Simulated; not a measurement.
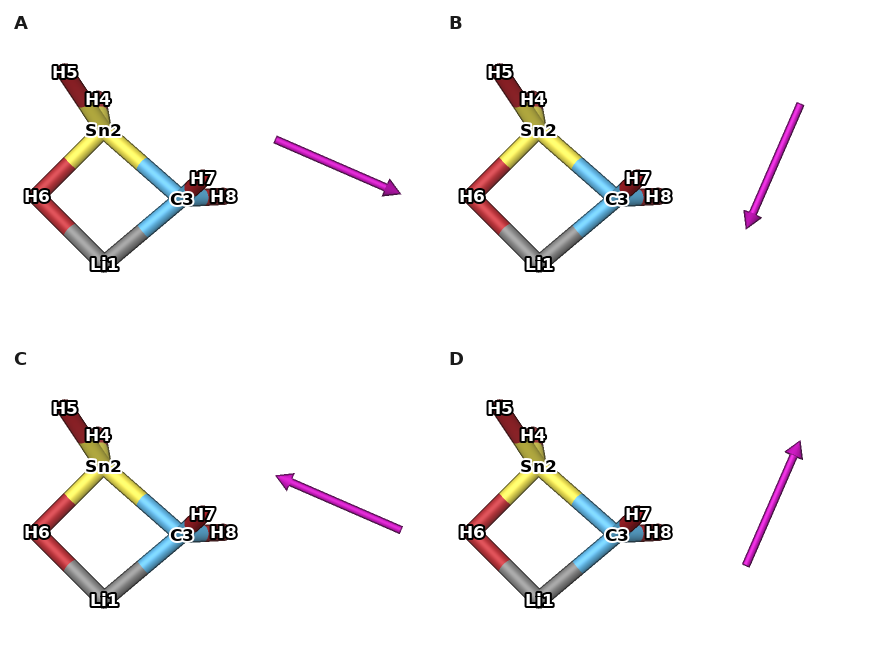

The same molecule four times, each with an arrow. The geometry was computed by an optimisation with PBE-D4/def2-SVP. No frequency run is at hand to confirm it as a minimum. Properties computed with RKS PBE-D4/def2-SVP, core potentials on Sn.

> Which arrow points along the dipole moment, from the negative to the positive end?

B. The dipole moment is 3.37 D; it points from the side of H4, H5 to the side of Li1 (the outermost atoms at the two ends).

The run behind this (8 atoms in its input) needed 38 s of wall time on 2 threads of Arm Neoverse V1. The host was shared with other jobs. The program was a development build.
